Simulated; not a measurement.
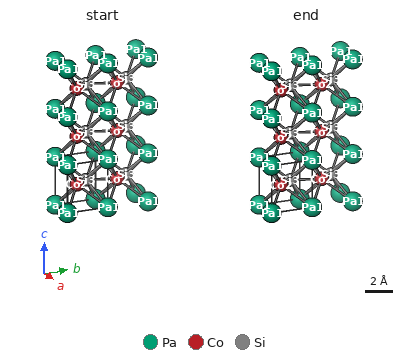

The structure of solid PaCoSi (built on the BaPtSb type) (coarse preliminary run) before (left) and after (right) a relaxation, at one scale.

Style: ball-and-stick. Shown: the cell of the calculation, repeated 1 × 2 × 3 with one cell outlined, slightly off an axis.

Case: volume 17.291 Å^3/atom.

All numbers below come from an electronic-structure code, DFT PBEsol, scalar-relativistic, plane waves, PAW.

The input:
```yaml
crystal:
  lattice:
    - [4.0806364639, 0.0, 0.0]
    - [-2.040318232, 3.5339348414, 0.0]
    - [0.0, 0.0, 3.5971194436]
  atoms:
    - { symbol: Pa, position: [0.0, 0.0, 0.0], spin: 0.05 }
    - { symbol: Co, position: [0.6666666667, 0.3333333333, 0.5], spin: 0.05 }
    - { symbol: Si, position: [0.3333333333, 0.6666666667, 0.5] }
basis:
  ecutwfc: 420
  ecutrho_ratio: 4
kpoints:
  mp_grid: { grid: [6, 6, 4] }
hamiltonian:
  xc: pbesol
scf:
  occupations: { method: gaussian, width: 0.05 }
output:
  forces: true
  stress: true
  eigenvalues: true
  populations: true
magnetization:
  spin_polarized: true
relax:
  f_tol: 0.04
  max_steps: 40
  cell: { stress_tol: 0.4, fix: [volume] }
```

Question: Describe what moved and what it gained.

Answer: Over 1 accepted move (2 points after the start) the energy falls by 8.2 meV per cell of the calculation. All forces vanish by symmetry, so only the cell relaxes. The pressure goes from −5.18 to −5.81 GPa. The SCF was repeated once at an unchanged geometry on a basis and grid sized afresh for the cell, which shifted the energy by 0.1 meV per cell of the calculation at most. No atom moves by more than 0.005 Å relative to the cell. The drawn cell changes at constant volume: a = b 4.081 → 4.109 Å (+0.7 %), c 3.597 → 3.548 Å (−1.4 %). Among the contacts that change: Pa1–Pa1 3.597 → 3.548 Å, Co2–Si3 2.356 → 2.372 Å. The space group stays P-6m2 (No. 187). The program noted that the starting moments weren't kept. The run took about 50 core-seconds on a shared host.

Limits of the set-up: the k-point mesh is coarse for a cell with partly filled bands.
